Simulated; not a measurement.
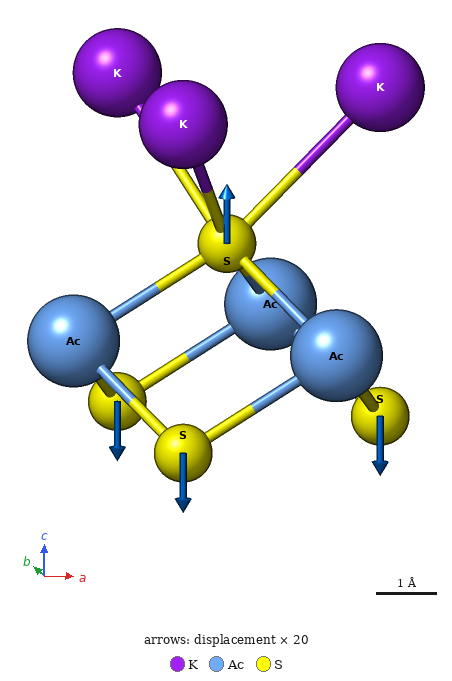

A relaxation of crystalline KAcS2 (built on the NaFeO2 type) (coarse preliminary run). The starting structure is drawn; blue arrows show the displacements (the part carried along by the change of the cell is left out), 20 times their true length.

The picture is a ball-and-stick view of the atoms within 4.2 Å of the atom that moves most (axes of the conventional cell (3 times the calculation's cell)), seen slightly off an axis. Lengths and directions refer to the drawn axes.

Case: volume 37.064 Å^3/atom.

These are results of an electronic-structure code, DFT PBE, scalar-relativistic, plane waves, PAW, not measurements. Set-up: plane-wave cutoff 600 eV; k-point mesh 6 × 6 × 6; occupations gaussian; smearing width 0.05 eV; no spin polarisation; cell relaxed at fixed volume; force threshold 0.04 eV/Å; at most 40 steps.

**Atoms of which element are displaced furthest, and by how much?**

Sulfur: up to 0.051 Å, against 0.000 Å for actinium.

**What did the optimiser do to the structure, and how much energy did it gain?**

The energy falls by 3.8 meV per atom in 2 accepted moves (3 points after the start). The largest force component goes from 0.24 to 0.00011 eV/Å. Pressure: −2.99 GPa at the start and −3.63 GPa at the end. At 1 point the geometry stayed and the basis and grid were re-selected for the new cell (energy shift of less than 0.05 meV per atom at most each time). The largest moves relative to the cell, 0.051 Å, are those of S atoms. Ac and K stay in place. The drawn cell changes at constant volume: a = b 4.583 → 4.607 Å (+0.5 %), c 24.455 → 24.197 Å (−1.1 %). Among the contacts that change: K–S 3.667 → 3.623 Å, Ac–S 3.060 → 3.090 Å. The space group stays R-3m (No. 166). The run took 33 s on 4 threads of Arm Neoverse N1, with other jobs on the host, peak memory 0.96 GiB.
